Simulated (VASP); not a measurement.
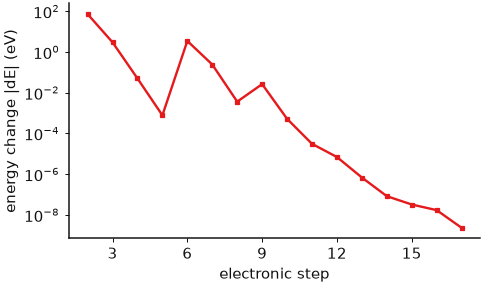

The plot shows the electronic steps of a calculation: energy change |dE|. Only the ground-state loop is drawn, not the response loops behind it.

- system: YN (Fm-3m, 2 atoms in the cell)
- method: DFT, PBE, plane waves, PAW (VASP); cutoff 520 eV, 12×12×12 k-mesh, Gaussian smearing of 0.01 eV

### Did the calculation converge?

It converged, after 17 steps. The energy change falls unevenly and jumps up by a factor of two or more twice on the way down, most sharply at step 6 (by about 4 orders of magnitude). The jump at step 6 comes where the charge density, held fixed for the first 5 steps, starts to be updated.

### Read the energy change at the first and at the last step drawn.

It starts near 70 and ends near 2 × 10⁻⁹ eV.

The VASP run behind this (2 atoms in its input) took 7.6 min (wall time) on one MPI rank of Intel Xeon Platinum 8488C. Command: `mpirun -np 1 vasp_std`. The host was shared with other jobs, which can slow a run.
